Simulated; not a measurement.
# States layer by layer in three layers of Ti₂CF₂ MXene

The density of states of three layers of Ti₂CF₂ MXene, projected onto the atoms of each layer (PBE-D4, 24 × 24 k-points in the plane). Symbols along the top name the layers, the dashed line is the Fermi level. The brightest or darkest 1 % of values share one colour.

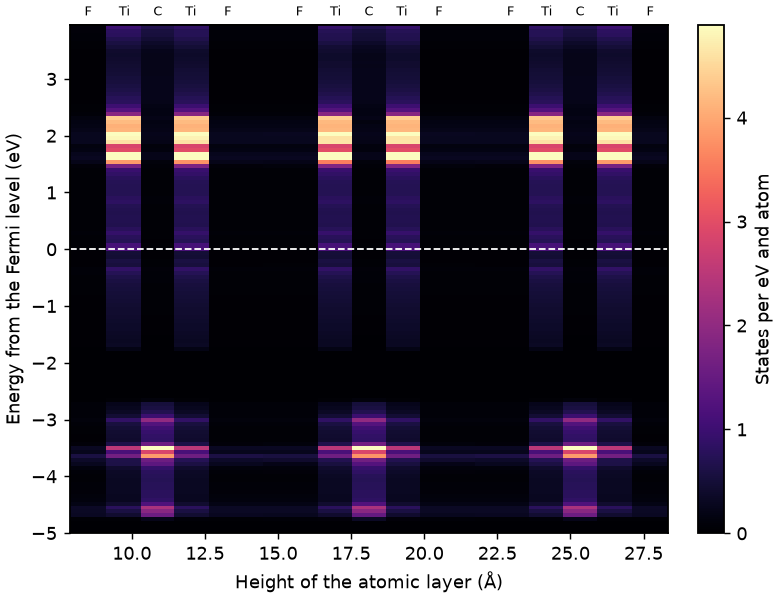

Within 1 eV of the Fermi level six of the Ti layers have the most states, 0.69 per eV and atom, and six of the F layers the fewest, 0.04. Whether such a sheet can be made isn't tested here.

Values given without a source come from calculations.

The run (SCF and DOS, PBE-D4, Ti2CF2, 15 atoms, k-mesh 24×24×1, cutoff 600 eV) took 2.4 min on 4 threads of Intel Xeon Platinum 8259CL at 2.50GHz (Skylake/Cascade Lake), shared host.
